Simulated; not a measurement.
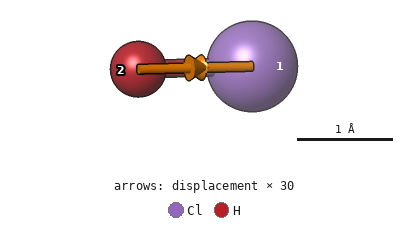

A relaxation of HCl. The starting structure is drawn; orange arrows show the displacements, 30 times their true length. The two geometries are superimposed by the best rigid fit.

The picture is a ball-and-stick view, seen at a tilt.

Computed with RKS PBE0-D4/def2-TZVP.

The input:
```yaml
crystal:
  periodic: [false, false, false]
  atoms:
    - {symbol: Cl, position_ang: [1.152270, 0.103322, -2.752732]}
    - {symbol: H, position_ang: [0.381988, -0.121898, -1.686249]}
basis:
  gaussian: {orbitals: def2-TZVP}
hamiltonian: {xc: pbe0, dispersion: d4}
relax: {f_tol: 0.005, max_steps: 200}
```

Command:
```bash
dft run in.yaml --threads 4 --pin off --events-out ev --progress --plain --max-ram 9574MiB
```

> What happened in the run?

The largest moves after the best rigid fit, 0.028 Å, are those of Cl1 and H2. By element the largest moves are H 0.028 Å, Cl 0.028 Å. Near-neighbour distances that change, for instance: Cl1–H2 1.335 → 1.279 Å. The energy falls by 4.41 kJ/mol in 4 geometry steps. Largest force component: 1.2 eV/Å at the start, under 0.0001 eV/Å at the end. The run took 0.35 s on 4 threads of AMD EPYC 9R45 96-Core, on a shared host.
